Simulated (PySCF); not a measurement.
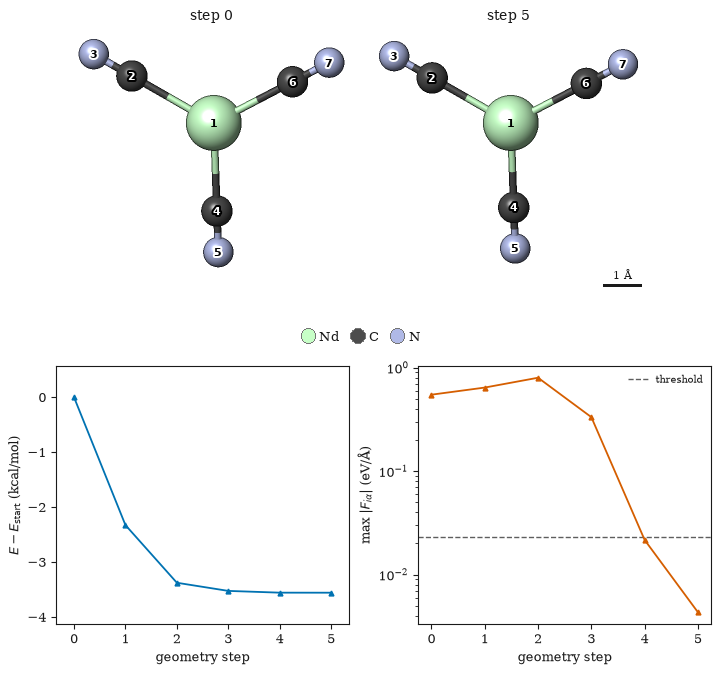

First and last geometry of a relaxation of NdC₃N₃, with the history of the run. A ball-and-stick model, seen at a tilt.

Computed with RKS PBE0, Nd lcecp-1-SVP with ECP49, C def2-SVP, N def2-SVP; non-relativistic Hamiltonian with scalar-relativistic core potentials; density fitting (PySCF).

Input
```
mol = gto.M(atom='''
Nd    -0.00000    -0.00000     0.00000
C      2.51036     0.00004    -0.00000
N      3.68039     0.00005    -0.00000
C     -1.25521     2.17402     0.00000
N     -1.84024     3.18728     0.00000
C     -1.25515    -2.17405    -0.00000
N     -1.84015    -3.18734    -0.00000''',
    basis={'Nd': 'lcecp-1-SVP', 'C': 'def2-SVP', 'N': 'def2-SVP'},
    ecp={'Nd': 'lcecp-1-SVP'},
    charge=0, spin=0)
mf = dft.RKS(mol, xc='PBE0')
mf.grids.atom_grid = (50, 194)  # f atoms: at least (60, 302), unpruned
mf = mf.density_fit()  # Nd AutoAux, C def2-universal-JKFIT, N def2-universal-JKFIT
mf.conv_tol = 1e-08; mf.max_cycle = 55
mf.kernel(dm0)
# quasi-Newton relaxation in Cartesian coordinates to a largest gradient under 0.00045 Eh/bohr, steps kept in the point group
```

Run as
```bash
OMP_NUM_THREADS=2 python run.py
```

Question: Did the run converge, and what did it change?

Answer: It converged. The largest moves after the best rigid fit, 0.10 Å, are those of N3, N5 and N7. By element the largest moves are N 0.10 Å, C 0.10 Å. Nd stays in place. Near-neighbour distances that change, for instance: Nd1–C2 2.510 → 2.409 Å. Over 5 geometry steps the energy falls by 3.56 kcal/mol. Largest force component: 0.55 eV/Å at the start, 0.0043 eV/Å at the end.

Cost: the PySCF run behind this (7 atoms in its input) took 29 s of wall time on 2 threads of Arm Neoverse V1. The host was shared with other jobs, which can slow a run.
